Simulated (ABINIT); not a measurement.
# SiTe2 (Fm-3m): zone-centre phonons, part 2 of 2

Aim: the zone-centre modes of SiTe2 (Fm-3m).

ABINIT 10.8.3; DFT LDA, scalar-relativistic, plane waves, HGH norm-conserving pseudopotentials.

So far. Step 5 (Relaxing the cell and atoms): The volume changes by +0.1 % in this run and stands +32.2 % from the first cell. The relaxed cell has a = 6.814 Å (conventional setting).

The structure was built from a prototype and need not be the compound's stable phase.

## (7) Zone-centre response

At q = 0 one unit cell holds all displacements. The response is solved for single atoms along the cell's directions, and symmetry skips those that follow from others. The crystal is treated as a metal, which screens a static field, so no field response is asked.

The input, dfpt_gamma.abi:

```

# common to the responses
getwfk_filepath "gso_WFK"
kptopt 2
nqpt 1
qpt 0.0 0.0 0.0
asr 0
chneut 0

# displacements
rfphon 1
rfatpol 1 3
rfdir 1 1 1
tolvrs 1.0d-10
prtwf 0

# basis, mesh and filling
ecut 20.0
ixc 7
ngkpt 6 6 6
nshiftk 1
shiftk 0.0 0.0 0.0
istwfk *1
occopt 6
tsmear 0.01
nband 14
nstep 100
diemac 1000000.0
prtebands 0
prtgsr 0

# cell and atoms
acell 3*1.0 Angstrom
rprim 
    0.0 3.406832056 3.406832056
    3.406832056 0.0 3.406832056
    3.406832056 3.406832056 0.0
ntypat 2
znucl 14 52
natom 3
typat 1 2 2
xred 
    0.0 0.0 0.0
    0.25 0.25 0.25
    0.75 0.75 0.75
pp_dirpath "./pseudo"
pseudos "Si.hgh, Te.hgh"
```

Started as:

```sh
OMP_NUM_THREADS=1 mpirun -n 2 abinit dfpt_gamma.abi > dfpt_gamma.log
```

Numbers of over 12 decimals in the logs are rounded to 6 here.

dfpt_gamma.abo, the main output file:

```text
[banners, grids, parts of the stress and lines that vanish by symmetry left out]
- input  file    -> dfpt_gamma.abi
- output file    -> dfpt_gamma.abo
- root for input  files -> dfpt_gammai
- root for output files -> dfpt_gammao

 Symmetries : space group Fm -3 m (#225); Bravais cF (face-center cubic)
================================================================================
 Values of the parameters that define the memory need of the present run (RF).
     intxc =       0      iscf =       7    lmnmax =       6     lnmax =       6
     mgfft =      40  mpssoang =       3    mqgrid =    3001     natom =       3
  nloc_mem =       1    nspden =       1   nspinor =       1    nsppol =       1
      nsym =      48    n1xccc =       0    ntypat =       2    occopt =       6
   xclevel =       1
-    mband =          14        mffmem =           1         mkmem =          56
-   mkqmem =          56        mk1mem =          56           mpw =        2301
      nfft =       64000          nkpt =         112
- my_mband =          14
================================================================================
================================================================================

--------------------------------------------------------------------------------
------------- Echo of variables that govern the present computation ------------
--------------------------------------------------------------------------------
-
- outvars: echo of selected default values
-   iomode0 =  0 , fftalg0 =312 , wfoptalg0 =  0
-
- outvars: echo of global parameters not present in the input file
-  max_nthreads =    1
-
 -outvars: echo values of preprocessed input variables
 [... echo left out ...]
================================================================================

 chkinp: Checking input parameters for consistency.

[...]
== DATASET  1 ==================================================================
-   mpi_nproc: 2, omp_nthreads: 1 (-1 if OMP is not activated)

--- !DatasetInfo
iteration_state: {dtset: 1, }
dimensions: {natom: 3, nkpt: 112, mband: 14, nsppol: 1, nspinor: 1, nspden: 1, mpw: 2301, }
cutoff_energies: {ecut:  20.0, pawecutdg:  -1.0, }
electrons: {nelect:   1.60000000E+01, charge:   0.00000000E+00, occopt:   6.00000000E+00, tsmear:   1.00000000E-02, }
meta: {optdriver: 1, rfphon: 1, }
...

 mkfilename: getwfk from: gso_WFK

 Exchange-correlation functional for the present dataset will be:
  LDA: Perdew-Wang 92 LSD fit to Ceperley-Alder data - ixc=7
 Citation for XC functional:
  J.P.Perdew and Y.Wang, PRB 45, 13244 (1992)

 Real(R)+Recip(G) space primitive vectors, cartesian coordinates (Bohr,Bohr^-1):
 R(1)=  0.0000000  6.4379795  6.4379795  G(1)= -0.0776641  0.0776641  0.0776641
 R(2)=  6.4379795  0.0000000  6.4379795  G(2)=  0.0776641 -0.0776641  0.0776641
 R(3)=  6.4379795  6.4379795  0.0000000  G(3)=  0.0776641  0.0776641 -0.0776641
 Unit cell volume ucvol=  5.3367735E+02 bohr^3
 Angles (23,13,12)=  6.00000000E+01  6.00000000E+01  6.00000000E+01 degrees
 setup1 : take into account q-point for computing boxcut.

 getcut: wavevector=  0.0000  0.0000  0.0000  ngfft=  40  40  40
         ecut(hartree)=     20.000   => boxcut(ratio)=   2.18230

--- Pseudopotential description ------------------------------------------------
- pspini: atom type   1  psp file is ./pseudo/Si.hgh

- pspini: atom type   2  psp file is ./pseudo/Te.hgh

   1.21863464E+03                                ecore*ucvol(ha*bohr**3)
--------------------------------------------------------------------------------

 ==>  initialize data related to q vector <==

 The list of irreducible perturbations for this q vector is:
    1)    idir= 1    ipert=   1
    2)    idir= 1    ipert=   2

[...]
The perturbation idir=   2  ipert=   1 is
 symmetric of a previously calculated perturbation.
 So, its SCF calculation is not needed.

 The perturbation idir=   3  ipert=   1 is
 symmetric of a previously calculated perturbation.
 So, its SCF calculation is not needed.

 The perturbation idir=   2  ipert=   2 is
 symmetric of a previously calculated perturbation.
 So, its SCF calculation is not needed.

 The perturbation idir=   3  ipert=   2 is
 symmetric of a previously calculated perturbation.
 So, its SCF calculation is not needed.

 The perturbation idir=   1  ipert=   3 is
 symmetric of a previously calculated perturbation.
 So, its SCF calculation is not needed.

 The perturbation idir=   2  ipert=   3 is
 symmetric of a previously calculated perturbation.
 So, its SCF calculation is not needed.

 The perturbation idir=   3  ipert=   3 is
 symmetric of a previously calculated perturbation.
 So, its SCF calculation is not needed.

--------------------------------------------------------------------------------
 Perturbation wavevector (in red.coord.)   0.000000  0.000000  0.000000
 Perturbation : displacement of atom   1   along direction   1
 Found     4 symmetries that leave the perturbation invariant.

[...]
dfpt_looppert : total number of electrons, from k and k+q
  fully or partially occupied states are    1.600000E+01 and    1.600000E+01.
 Initialisation of the first-order wave-functions :
  ireadwf=   0

--- !BeginCycle
iteration_state: {dtset: 1, }
solver: {iscf: 7, nstep: 100, nline: 4, wfoptalg: 0, }
tolerances: {tolvrs: 1.00E-10, }
...

     iter   2DEtotal(Ha)        deltaE(Ha) residm    vres2
-ETOT  1   45.954256437288     -7.607E+01 1.977E+00 1.240E+05
 ETOT  2   1.151366     -4.480E+01 1.728E-01 5.350E+02
 ETOT  3  0.887608     -2.638E-01 2.613E-03 7.734E+01
 ETOT  4  0.870533     -1.708E-02 4.030E-05 9.804E-01
 ETOT  5  0.870359     -1.737E-04 7.689E-07 8.461E-03
[...]
At SCF step   10       vres2   =  7.17E-12 < tolvrs=  1.00E-10 =>converged.
[...]
Mean square residual over all n,k,spin=   34.019E-18; max=  28.936E-17

 Thirteen components of 2nd-order total energy (hartree) are
 1,2,3: 0th-order hamiltonian combined with 1st-order wavefunctions
     kin0=   1.42945902E+02 eigvalue=   2.01371271E+00  local=  -1.35136723E+02
 4,5,6: 1st-order hamiltonian combined with 1st and 0th-order wfs
 loc psp =   8.25314655E+01  Hartree=   2.77995872E+01     xc=  -1.18751665E+01
 note that "loc psp" includes a xc core correction that could be resolved
 7,8,9: eventually, occupation + non-local contributions
    edocc=   9.39327634E+00     enl0=   8.60120613E+01   enl1=  -3.24836764E+02
 1-9 gives the relaxation energy (to be shifted if some occ is /=2.0)
   erelax=  -1.21152649E+02
 10,11,12 Non-relaxation  contributions : frozen-wavefunctions and Ewald
 fr.local=  -6.54150848E+01 fr.nonlo=   1.56207497E+02  Ewald=   3.12305947E+01
 13,14 Frozen wf xc core corrections (1) and (2)
 frxc 1  =   0.00000000E+00  frxc 2 =   0.00000000E+00
 Resulting in :
 2DEtotal=    0.8703576589E+00 Ha. Also 2DEtotal=    0.236836384294E+02 eV
    (2DErelax=   -1.2115264921E+02 Ha. 2DEnonrelax=    1.2202300687E+02 Ha)
    (  non-var. 2DEtotal :    8.7035761140E-01 Ha)

[...]
Perturbation wavevector (in red.coord.)   0.000000  0.000000  0.000000
 Perturbation : displacement of atom   2   along direction   1
 Found     2 symmetries that leave the perturbation invariant.

--------------------------------------------------------------------------------

--------------------------------------------------------------------------------

 dfpt_looppert : total number of electrons, from k and k+q
  fully or partially occupied states are    1.600000E+01 and    1.600000E+01.
 Initialisation of the first-order wave-functions :
  ireadwf=   0

--- !BeginCycle
iteration_state: {dtset: 1, }
solver: {iscf: 7, nstep: 100, nline: 4, wfoptalg: 0, }
tolerances: {tolvrs: 1.00E-10, }
...

     iter   2DEtotal(Ha)        deltaE(Ha) residm    vres2
-ETOT  1   83.014686443134     -2.141E+02 1.373E+00 2.448E+05
[...]
ETOT 10   2.259482     -6.253E-12 2.909E-14 3.411E-10
 ETOT 11   2.259482     -3.354E-12 8.661E-16 4.644E-12

 At SCF step   11       vres2   =  4.64E-12 < tolvrs=  1.00E-10 =>converged.
[...]
Mean square residual over all n,k,spin=   12.977E-18; max=  86.613E-17

 Thirteen components of 2nd-order total energy (hartree) are
 1,2,3: 0th-order hamiltonian combined with 1st-order wavefunctions
     kin0=   2.45594533E+02 eigvalue=   7.17673616E+00  local=  -5.47294164E+01
 4,5,6: 1st-order hamiltonian combined with 1st and 0th-order wfs
 loc psp =  -3.49424005E+02  Hartree=   6.11352280E+01     xc=  -2.68168601E+01
 note that "loc psp" includes a xc core correction that could be resolved
 7,8,9: eventually, occupation + non-local contributions
    edocc=   1.80950975E+01     enl0=   4.44022898E+01   enl1=  -2.40291211E+02
 1-9 gives the relaxation energy (to be shifted if some occ is /=2.0)
   erelax=  -2.94857608E+02
 10,11,12 Non-relaxation  contributions : frozen-wavefunctions and Ewald
 fr.local=   1.38479522E+02 fr.nonlo=   1.19599324E+02  Ewald=   3.90382434E+01
 13,14 Frozen wf xc core corrections (1) and (2)
 frxc 1  =   0.00000000E+00  frxc 2 =   0.00000000E+00
 Resulting in :
 2DEtotal=    0.2259482005E+01 Ha. Also 2DEtotal=    0.614836375655E+02 eV
    (2DErelax=   -2.9485760768E+02 Ha. 2DEnonrelax=    2.9711708969E+02 Ha)
    (  non-var. 2DEtotal :    2.2594818752E+00 Ha)

[...]
---- first-order wavefunction calculations are completed ----

 ==> Compute Derivative Database <==

 [... matrices left out ...]
  Phonon wavevector (reduced coordinates) :  0.00000  0.00000  0.00000
 Phonon energies in Hartree :
   1.757078E-06  1.757079E-06  1.757081E-06  4.602114E-04  4.602114E-04
   4.602114E-04  4.771286E-04  4.771286E-04  4.771286E-04
 Phonon frequencies in cm-1    :
-  3.856341E-01  3.856343E-01  3.856348E-01  1.010047E+02  1.010047E+02
-  1.010047E+02  1.047176E+02  1.047176E+02  1.047176E+02

== END DATASET(S) ==============================================================
================================================================================

 -outvars: echo values of variables after computation
            acell      1.8897261259E+00  1.8897261259E+00  1.8897261259E+00 Bohr
           etotal      2.2594820054E+00
            fcart      0.0000000000E+00  0.0000000000E+00  0.0000000000E+00
           strten      0.0000000000E+00  0.0000000000E+00  0.0000000000E+00
================================================================================
```

Wall time 2.9 min (2 MPI ranks of AMD EPYC (Zen 3), shared host); 5.7 min of CPU time.

Numbers from this step:

```yaml
largest_acoustic_frequency_at_the_zone_centre_before_the_sum_rule: 0.39 cm⁻¹
highest_optical_zone_centre_mode_no_lo_to_term: 104.7 cm⁻¹
lowest_optical_zone_centre_mode: 101 cm⁻¹
```

The acoustic modes at Γ come out as far as 0.4 cm⁻¹ from zero, where they should vanish, a small numerical error.

## (8) Zone-centre analysis

anaddb reads the merged derivatives and imposes the acoustic sum rule.

The input, anaddb.abi:

```
ddb_filepath "gamma_DDB"
output_file "anaddb.abo"
outdata_prefix "anaddb"
asr 1
chneut 1
enunit 2
eivec 1
nph1l 1
qph1l 0.0 0.0 0.0 1.0
```

The input, mrgddb.in:

```
gamma_DDB
merged
2
dfpt_gammao_DDB
gso_DDB
```

Started as:

```sh
mrgddb < mrgddb.in > mrgddb.log
OMP_NUM_THREADS=1 anaddb anaddb.abi > anaddb.log
```

anaddb.abo, the main output file:

```text
-outvars_anaddb: echo values of input variables ----------------------

 Miscellaneous information :
      enunit         2
       eivec         1
         asr         1
 First list of wavevector (reduced coord.) :
       nph1l         1
       qph1l
                     0.00000000E+00  0.00000000E+00  0.00000000E+00    1.000E+00

================================================================================

 read the DDB information and perform some checks

  ==== Info on the Cryst% object ====
 Real(R)+Recip(G) space primitive vectors, cartesian coordinates (Bohr,Bohr^-1):
 R(1)=  0.0000000  6.4379795  6.4379795  G(1)= -0.0776641  0.0776641  0.0776641
 R(2)=  6.4379795  0.0000000  6.4379795  G(2)=  0.0776641 -0.0776641  0.0776641
 R(3)=  6.4379795  6.4379795  0.0000000  G(3)=  0.0776641  0.0776641 -0.0776641
 Unit cell volume ucvol=  5.3367735E+02 bohr^3
 Angles (23,13,12)=  6.00000000E+01  6.00000000E+01  6.00000000E+01 degrees
 Time-reversal symmetry is present
 Reduced atomic positions [iatom, xred, symbol]:
    1)    0.0000000  0.0000000  0.0000000  Si
    2)    0.2500000  0.2500000  0.2500000  Te
    3)    0.7500000  0.7500000  0.7500000  Te

 DDB file with 3 blocks has been read.

================================================================================

 Treat the first list of vectors

  Phonon wavevector (reduced coordinates) :  0.00000  0.00000  0.00000
 Phonon energies in Hartree :
   0.000000E+00  0.000000E+00  0.000000E+00  4.602077E-04  4.602077E-04
   4.602077E-04  4.771283E-04  4.771283E-04  4.771283E-04
 Phonon energies in meV     :
-  0.000000E+00  0.000000E+00  0.000000E+00  1.252289E+01  1.252289E+01
-  1.252289E+01  1.298332E+01  1.298332E+01  1.298332E+01
 Phonon frequencies in cm-1    :
-  0.000000E+00  0.000000E+00  0.000000E+00  1.010039E+02  1.010039E+02
-  1.010039E+02  1.047176E+02  1.047176E+02  1.047176E+02
 Phonon frequencies in Thz     :
-  0.000000E+00  0.000000E+00  0.000000E+00  3.028021E+00  3.028021E+00
-  3.028021E+00  3.139353E+00  3.139353E+00  3.139353E+00
 Phonon energies in Kelvin  :
-  0.000000E+00  0.000000E+00  0.000000E+00  1.453221E+02  1.453221E+02
-  1.453221E+02  1.506652E+02  1.506652E+02  1.506652E+02

 Eigendisplacements
 (will be given, for each mode : in cartesian coordinates
   for each atom the real part of the displacement vector,
   then the imaginary part of the displacement vector - absolute values smaller than 1.0d-7 are set to zero)
  Mode number    1   Energy    0.000000E+00
 Attention : low frequency mode.
   (Could be unstable or acoustic mode)
-  1  0.00000000E+00  0.00000000E+00  1.39158371E-03
-     0.00000000E+00  0.00000000E+00  0.00000000E+00
-  2  0.00000000E+00  0.00000000E+00  1.39157816E-03
-     0.00000000E+00  0.00000000E+00  0.00000000E+00
-  3  0.00000000E+00  0.00000000E+00  1.39157816E-03
-     0.00000000E+00  0.00000000E+00  0.00000000E+00
  Mode number    2   Energy    0.000000E+00
 Attention : low frequency mode.
   (Could be unstable or acoustic mode)
-  1  0.00000000E+00 -1.39158371E-03  0.00000000E+00
-     0.00000000E+00  0.00000000E+00  0.00000000E+00
-  2  0.00000000E+00 -1.39157816E-03  0.00000000E+00
-     0.00000000E+00  0.00000000E+00  0.00000000E+00
-  3  0.00000000E+00 -1.39157816E-03  0.00000000E+00
-     0.00000000E+00  0.00000000E+00  0.00000000E+00
  Mode number    3   Energy    0.000000E+00
 Attention : low frequency mode.
   (Could be unstable or acoustic mode)
-  1  1.39158371E-03  0.00000000E+00  0.00000000E+00
-     0.00000000E+00  0.00000000E+00  0.00000000E+00
-  2  1.39157816E-03  0.00000000E+00  0.00000000E+00
-     0.00000000E+00  0.00000000E+00  0.00000000E+00
-  3  1.39157816E-03  0.00000000E+00  0.00000000E+00
-     0.00000000E+00  0.00000000E+00  0.00000000E+00
  Mode number    4   Energy    4.602077E-04
-  1  0.00000000E+00  0.00000000E+00  0.00000000E+00
-     0.00000000E+00  0.00000000E+00  0.00000000E+00
-  2  0.00000000E+00  0.00000000E+00  1.46615408E-03
-     0.00000000E+00  0.00000000E+00  0.00000000E+00
-  3  0.00000000E+00  0.00000000E+00 -1.46615408E-03
-     0.00000000E+00  0.00000000E+00  0.00000000E+00
  Mode number    5   Energy    4.602077E-04
-  1  0.00000000E+00  0.00000000E+00  0.00000000E+00
-     0.00000000E+00  0.00000000E+00  0.00000000E+00
-  2  0.00000000E+00 -1.46615408E-03  0.00000000E+00
-     0.00000000E+00  0.00000000E+00  0.00000000E+00
-  3  0.00000000E+00  1.46615408E-03  0.00000000E+00
-     0.00000000E+00  0.00000000E+00  0.00000000E+00
  Mode number    6   Energy    4.602077E-04
-  1  0.00000000E+00  0.00000000E+00  0.00000000E+00
-     0.00000000E+00  0.00000000E+00  0.00000000E+00
-  2  1.46615408E-03  0.00000000E+00  0.00000000E+00
-     0.00000000E+00  0.00000000E+00  0.00000000E+00
-  3 -1.46615408E-03  0.00000000E+00  0.00000000E+00
-     0.00000000E+00  0.00000000E+00  0.00000000E+00
  Mode number    7   Energy    4.771283E-04
-  1  0.00000000E+00  0.00000000E+00 -4.19475750E-03
-     0.00000000E+00  0.00000000E+00  0.00000000E+00
-  2  0.00000000E+00  0.00000000E+00  4.61647068E-04
-     0.00000000E+00  0.00000000E+00  0.00000000E+00
-  3  0.00000000E+00  0.00000000E+00  4.61647068E-04
-     0.00000000E+00  0.00000000E+00  0.00000000E+00
  Mode number    8   Energy    4.771283E-04
-  1  0.00000000E+00 -4.19475750E-03  0.00000000E+00
-     0.00000000E+00  0.00000000E+00  0.00000000E+00
-  2  0.00000000E+00  4.61647068E-04  0.00000000E+00
-     0.00000000E+00  0.00000000E+00  0.00000000E+00
-  3  0.00000000E+00  4.61647068E-04  0.00000000E+00
-     0.00000000E+00  0.00000000E+00  0.00000000E+00
  Mode number    9   Energy    4.771283E-04
-  1  4.19475750E-03  0.00000000E+00  0.00000000E+00
-     0.00000000E+00  0.00000000E+00  0.00000000E+00
-  2 -4.61647068E-04  0.00000000E+00  0.00000000E+00
-     0.00000000E+00  0.00000000E+00  0.00000000E+00
-  3 -4.61647068E-04  0.00000000E+00  0.00000000E+00
-     0.00000000E+00  0.00000000E+00  0.00000000E+00

 Analysis of degeneracies and characters (maximum tolerance=1.00E-06 a.u.)
 For each vibration mode, or group of modes if degenerate,
 the characters are given for each symmetry operation (see the list in the log file).
 Symmetry characters of vibration mode #   1
       degenerate with vibration modes #   2 to    3
  3.0 -3.0 -1.0  1.0 -1.0  1.0 -1.0  1.0  1.0 -1.0 -1.0  1.0  1.0 -1.0 -1.0  1.0
 -0.0  0.0  0.0 -0.0 -0.0  0.0 -0.0  0.0  1.0 -1.0 -1.0  1.0 -1.0  1.0  1.0 -1.0
 -0.0  0.0 -0.0  0.0 -0.0  0.0  0.0 -0.0  1.0 -1.0  1.0 -1.0 -1.0  1.0 -1.0  1.0
 Symmetry characters of vibration mode #   4
       degenerate with vibration modes #   5 to    6
  3.0  3.0 -1.0 -1.0 -1.0 -1.0 -1.0 -1.0  1.0  1.0 -1.0 -1.0  1.0  1.0 -1.0 -1.0
  0.0  0.0 -0.0 -0.0  0.0  0.0 -0.0 -0.0  1.0  1.0 -1.0 -1.0 -1.0 -1.0  1.0  1.0
  0.0  0.0  0.0  0.0 -0.0 -0.0 -0.0 -0.0  1.0  1.0  1.0  1.0 -1.0 -1.0 -1.0 -1.0
 Symmetry characters of vibration mode #   7
       degenerate with vibration modes #   8 to    9
  3.0 -3.0 -1.0  1.0 -1.0  1.0 -1.0  1.0  1.0 -1.0 -1.0  1.0  1.0 -1.0 -1.0  1.0
  0.0 -0.0  0.0 -0.0  0.0 -0.0 -0.0  0.0  1.0 -1.0 -1.0  1.0 -1.0  1.0  1.0 -1.0
  0.0 -0.0  0.0 -0.0 -0.0  0.0 -0.0  0.0  1.0 -1.0  1.0 -1.0 -1.0  1.0 -1.0  1.0
-
```

It took 1.1 s on 1 thread.

No LO-TO term; unit eigenvectors of the mass-weighted matrix, from anaddb's displacements. Modes at Γ, with each element's share of the kinetic energy:

| mode | frequency (cm⁻¹) | symmetry | Si % | Te % |
| --- | --- | --- | --- | --- |
| 1 | 0.0 | acoustic | 10 | 90 |
| 2 | 0.0 | acoustic | 10 | 90 |
| 3 | 0.0 | acoustic | 10 | 90 |
| 4 | 101.0 | T2g | 0 | 100 |
| 5 | 101.0 | T2g | 0 | 100 |
| 6 | 101.0 | T2g | 0 | 100 |
| 7 | 104.7 | T1u | 90 | 10 |
| 8 | 104.7 | T1u | 90 | 10 |
| 9 | 104.7 | T1u | 90 | 10 |

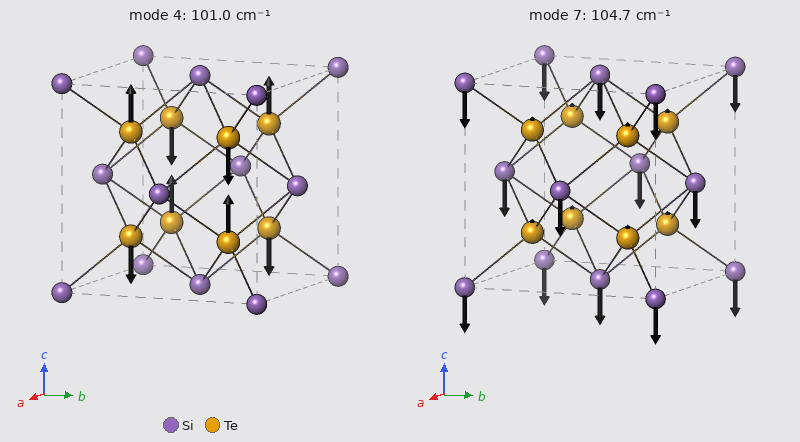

Displacement patterns of modes 4 and 7 at Γ; arrows are exaggerated. Some periodic images of atoms are drawn too.

The rule moves no optical mode by more than 0.1 cm⁻¹.

## (9) Results

| Property | Result |
| --- | --- |
| space group after relaxation | Fm-3m |
| volume per atom | 26.4 Å³ |
| highest optical zone-centre mode (no LO-TO term) | 104.7 cm⁻¹ |
| lowest optical zone-centre mode | 101 cm⁻¹ |
| imaginary optical modes at the zone centre (no q mesh in this session) | none |

**Reading.** At the LDA level the optical modes of SiTe2 (Fm-3m) at the zone centre run from 101 to 105 cm⁻¹. These are harmonic frequencies at zero temperature: anharmonic shifts and linewidths and thermal expansion are left out. Spin-orbit coupling is left out, which can matter for the heavy elements here. In a metal the frequencies hang on the k mesh and the smearing, most of all near Kohn anomalies. The structure is a hypothetical one, built on a prototype.

[Host names and launcher messages were left out of these logs when they were recorded.]

[Logs are printed without paths, hosts, clocks, repeated set-up lines and the standing remarks that a program may print on its own settings, such as how far it seeks lower states.]

[Hosts, paths, dates, database ids (printed as entryN), source tags and the programs' standing remarks are cut or masked in the printed files.]
